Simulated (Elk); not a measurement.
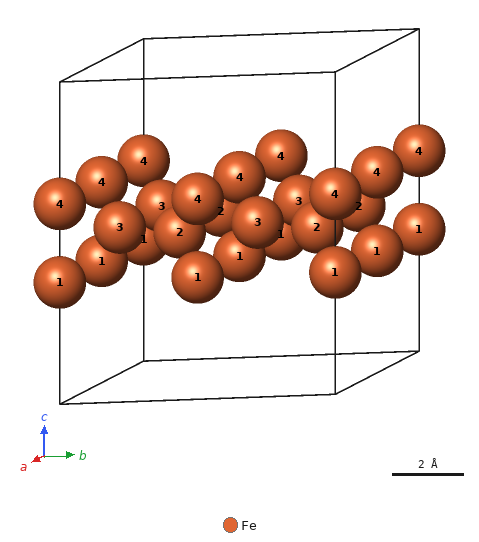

The structure (spheres-only view of the 2 × 2 repeat of the cell, with the vacuum cut short, seen slightly off an axis; atoms are numbered from 1 in the order of the input).

Single-point calculation of Fe

The run: single-point calculation of Fe (slab, 4 atoms in the cell). Method and program: DFT, PBE, all-electron APW+lo, Dirac cores, scalar-relativistic bands (Elk 11.2.3 (patched build)).

The run did not end well.

### The input (elk.in)
```
tasks
  0

xctype
  20

rgkmax
  7.0

gmaxvr
  12.0

lmaxapw
  8

lmaxo
  6

lmaxi
  3

nrmtscf
  1.5

nempty
  6

epspot
  1e-06

epsengy
  1e-05

maxscl
  60

lradstp
  4

swidth
  0.00367

reducebf
  0.5

spinpol
  .true.

tshift
  .false.

sppath
  './'

avec
  7.56672472756 0.00000000000 0.00000000000
  -3.78336236378 6.55297583749 0.00000000000
  0.00000000000 0.00000000000 29.20004807772

atoms
  1
  'Fe.in'
  4
  -0.000000000000 0.000000000000 0.427052993653   0.000 0.000 -0.500
  0.333333333333 0.666666666667 0.487389214406   0.000 0.000 -0.500
  0.666666666667 0.333333333333 0.512610774760   0.000 0.000 -0.500
  -0.000000000000 0.000000000000 0.572947016881   0.000 0.000 -0.500

ngridk
  9 9 1
```

Machine: 2 threads of Arm Neoverse V1, 24 GiB of memory available, shared host.

Command:
```bash
OMP_NUM_THREADS=2 elk
```

### INFO.OUT (set-up, first and last loops)
```
┌─────────────────────────┐
│ Elk code version 11.2.3 │
└─────────────────────────┘

All units are atomic (Hartree, Bohr, etc.)

┌─────────────────────────────────────────────────┐
│ Ground-state run starting from atomic densities │
└─────────────────────────────────────────────────┘

Lattice vectors :
   7.566724728       0.000000000       0.000000000
  -3.783362364       6.552975837       0.000000000
   0.000000000       0.000000000       29.20004808

Reciprocal lattice vectors :
  0.8303705412      0.4794146555      -0.000000000
   0.000000000      0.9588293110       0.000000000
   0.000000000      -0.000000000      0.2151772247

Unit cell volume      :    1447.871662
Brillouin zone volume :   0.1713205804

Muffin-tin inner radius fraction :   0.1000000000E-01

Nuclei treated as point charges

Species : 1 (Fe)
 parameters loaded from : Fe.in
 name : iron
 nuclear charge    :   -26.00000000
 electronic charge :    26.00000000
 atomic mass :    101799.2075
 muffin-tin radius :    1.060000000
 number of radial points in muffin-tin :    749
 inner part over the whole radius :   0.9679240102E-02
 number on inner part of muffin-tin    :    521
 approximate nuclear radius :   0.7160107270E-04
 number of mesh points to nuclear radius :    277
 atomic positions (lattice), magnetic fields (Cartesian) :
  1 :   0.00000000  0.00000000  0.42705299    0.00000000  0.00000000 -0.50000000
  2 :   0.33333333 -0.33333333  0.48738921    0.00000000  0.00000000 -0.50000000
  3 :  -0.33333333  0.33333333 -0.48738923    0.00000000  0.00000000 -0.50000000
  4 :   0.00000000  0.00000000 -0.42705298    0.00000000  0.00000000 -0.50000000

Total number of atoms per unit cell :    4
Total muffin-tin volume :    19.95566462
 ratio of muffin-tin to unit cell volume :   0.1378275792E-01

Spin treatment :
 spin-polarised
 global magnetic field (Cartesian) :    0.000000000       0.000000000       0.000000000
 collinear magnetisation in z-direction

Number of Bravais lattice symmetries :   24
Number of crystal symmetries         :   12
Crystal has inversion symmetry
Real symmetric eigensolver will be used

k-point grid :      9     9     1
k-point offset :    0.000000000       0.000000000       0.000000000
k-point set is reduced with full crystal symmetry group
Total number of k-points :       12

Muffin-tin radius times maximum |G+k| :    7.000000000
 using average radius
Maximum |G+k| for APW functions       :    6.603773585
Maximum (1/2)|G+k|²                   :    21.80491278
Maximum |G| for potential and density :    13.20754817
Constant for pseudocharge density :    4
 order of it for each species :   10
 order of it for pair densities of each species (exact exchange by exxq0 0: 11) :   10
Radial integration step length :    4

G-vector grid sizes :     32    32   125
Number of G-vectors :    56307

Maximum angular momentum used for
 APW functions            :    8
 outer part of muffin-tin :    6
 inner part of muffin-tin :    3

Total nuclear charge    :   -104.0000000
Total core charge       :    40.00000000
Total valence charge    :    64.00000000
Total excess charge     :    0.000000000
Total electronic charge :    104.0000000

Effective Wigner radius, rₛ :    1.492345475

Number of empty states         :     24
Total number of valence states :    114
Total number of core states    :     40

Third-order local-orbitals added for an l without core states : T
Total number of local-orbitals :     92

Exchange-correlation functional :     20     0     0
 Perdew-Burke-Ernzerhof, Phys. Rev. Lett. 77, 3865 (1996)
 gradient requirement :    1
 generalised gradient approximation (GGA)

Smearing type :    3
 Fermi-Dirac
Smearing width :   0.3670000000E-02
Effective electronic temperature (K) :    1158.894341

Mixing type :    3
 Broyden mixing, J. Phys. A: Math. Gen. 17, L317 (1984)

Kohn-Sham potential initialised from atomic data

┌──────────────────────────────┐
│ Self-consistent loop started │
└──────────────────────────────┘

┌─────────────────┐
│ Loop number : 1 │
└─────────────────┘
```

### What the run reported

| quantity | value |
| --- | --- |
| outcome | stopped at the time limit |
| wall time | 5 min (CPU time 10 min) |
| peak memory | 2.6 GiB |

### What went wrong

Some settings of this run were drawn to be unusual or wrong. The run was cut off by its time limit, so the output is incomplete.
